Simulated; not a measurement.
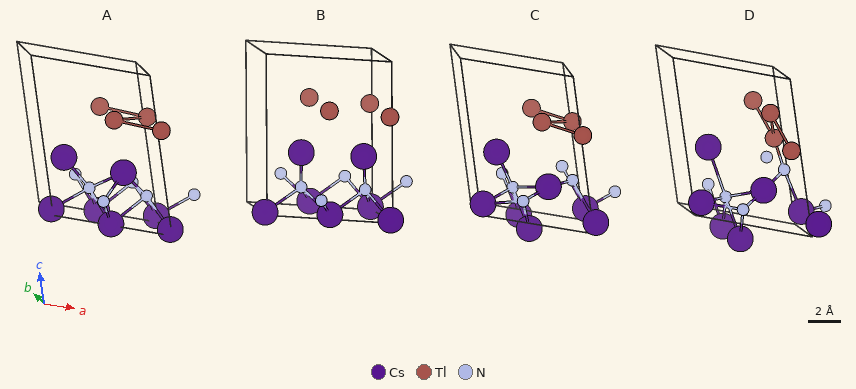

4 geometries from one relaxation of a crystal of Cs₂TlN (built on the Cd2TeSe-156 type type), in shuffled order. A ball-and-stick model of the cell of the calculation, seen slightly off an axis.

Case: shaken.

Theory: DFT, PBEsol, plane waves, PAW. Settings: plane-wave cutoff 420 eV; k-point mesh 6 × 6 × 2; occupations fermi dirac; smearing width 0.05 eV; no spin polarisation; cell and atoms relaxed; force threshold 0.01 eV/Å; at most 120 steps.

Put them in the order of the run, from the start to the converged end.

Answer. B, A, C, D. They are steps 0, 13, 28, 46, at +445 meV per atom, +243 meV per atom, +186 meV per atom relative to the last. After 44 accepted moves (46 points after the start) the energy has fallen by 445 meV per atom. The largest force component goes from 0.28 to 0.0059 eV/Å. The pressure goes from −0.11 to 0.01 GPa. The SCF was repeated twice at an unchanged geometry on a basis and grid sized afresh for the cell, which shifted the energy by 1.3 meV per atom at most. An N atom moves most relative to the cell: 2.13 Å along [1 3 2]. By element the largest moves are N 2.13 Å, Tl 2.10 Å, Cs 1.69 Å. The drawn cell changes as follows: a 8.230 → 7.727 Å (−6.1 %), b 4.167 → 4.002 Å (−3.9 %), c 10.527 → 10.498 Å (−0.3 %), α 88.9° → 90.1°, β 91.3° → 105.0°, γ 120.9° → 117.7°; the volume changes by −11.3 %. Among the contacts that change: N–Tl 5.646 → 2.180 Å, Cs–N 2.791 → 5.226 Å, Cs–N 4.624 → 2.211 Å, Cs–N 2.869 → 4.893 Å. New bonds form, among them: Cs–N (4.55 → 2.90 Å), Cs–N (4.57 → 3.02 Å), Cs–N (4.62 → 2.21 Å), Cs–N (4.67 → 3.49 Å). Bonds break, among them: Cs–N (2.79 → 5.23 Å), Cs–N (2.87 → 4.89 Å). Among the angles between lasting bonds that change: Cs–N–Cs 121.8° → 72.2°, Cs–N–Cs 127.3° → 87.3°, Cs–N–Cs 96.9° → 125.3°. The space group stays P1 (No. 1).

Limits of the set-up: layers or molecules are held without a dispersion correction, so their spacing is unreliable.

Cost: the PBEsol relaxation behind this (8 atoms in its input) took 24 min (wall time) on 2 threads of Intel Xeon Platinum 8259CL (Skylake/Cascade Lake), with a peak memory of 1 GiB. The command was `dft run input.yaml --threads 2 --pin off --max-ram 2211MiB --backend cpu --events-out ev --progress --plain --runs-dir out`. The host was shared with other jobs. The program was a development build.
